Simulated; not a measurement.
System: the neutral fermium atom, configuration [Rn] 5f12 7s2. All runs are scalar-relativistic and spherical, computed with the in-house radial solver. Wanted, and plotted below: the eigenvalue (eV) of the 6p orbital by 9 methods.

The deepest is HCTH/407 (−25.27) and the shallowest exchange-only PBE (−23.90), a spread of 1.37 eV. In order (eV): HCTH/407 (−25.27), LDA (Perdew-Wang) (−25.13), BP86 (−25.02), AM05 (−24.98), PBE (−24.90), RPBE (−24.88), revPBE (−24.87), exchange-only B88 (−23.91), exchange-only PBE (−23.90).

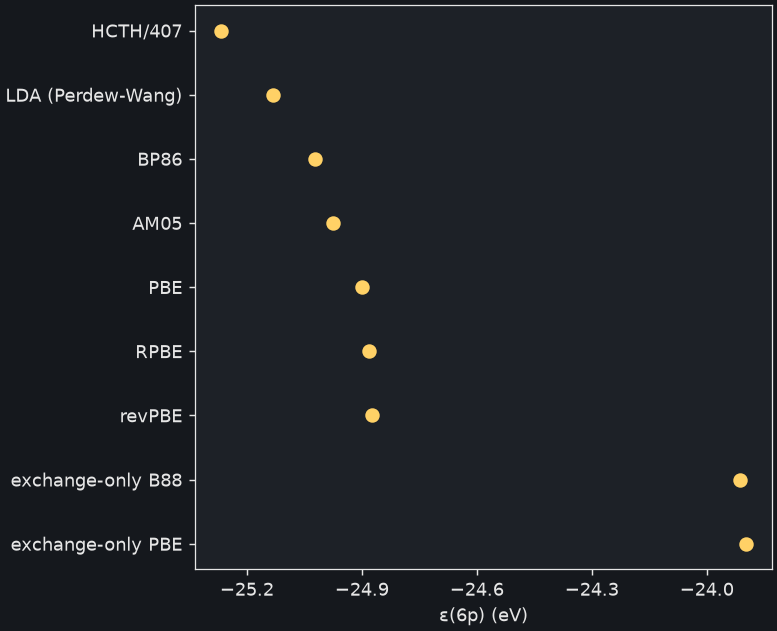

Cost: 9 timed runs behind this took 0.21 to 0.24 s of wall time each (median 0.22 s), on one thread (processor not recorded).
